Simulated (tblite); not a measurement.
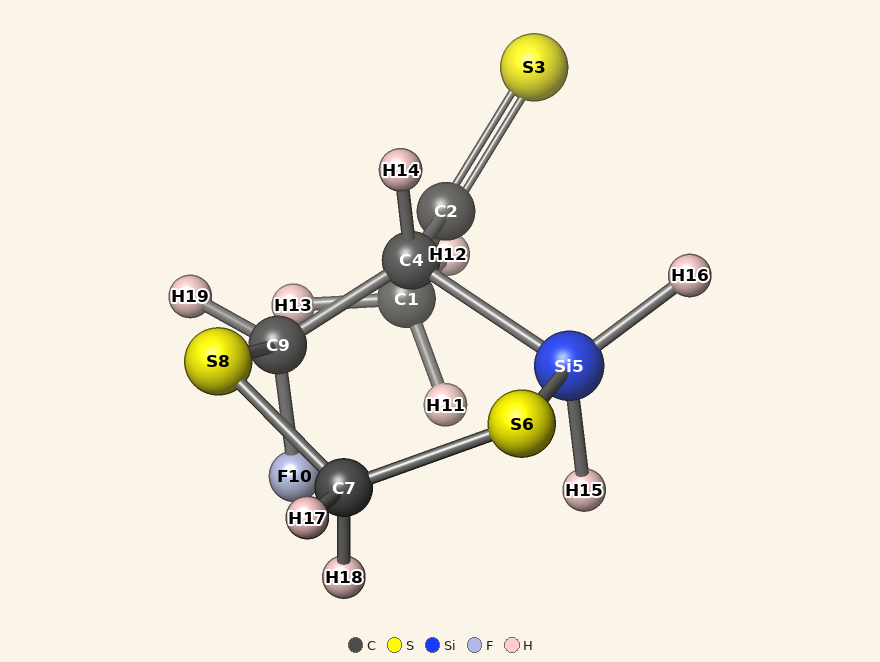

Atoms fade into the background with distance from the viewer. Computed geometry: GFN2-xTB optimisation. A GFN2-xTB frequency run at this geometry shows a minimum.

### How is the 6-membered ring C4–Si5–S6–C7–S8–C9 puckered?

It is a chair (Cremer–Pople θ = 8°, folded into 0 to 90°). The Cremer–Pople amplitude Q is 0.79 Å.

### Give the torsion angles round the ring, beginning with the bond from its second to its third atom.

47°, −61°, 71°, −75°, 73°, −57°.

### Are the substituents other than hydrogen axial or equatorial?

C2 on C4 is equatorial; F10 on C9 is axial.

Cost: the GFN2-xTB harmonic vibrations run behind this (19 atoms in its input) needed 2.1 s (wall time) on one thread of Arm Neoverse N1, with a peak memory of 0.18 GiB. The host was shared with other jobs, which can slow a run.
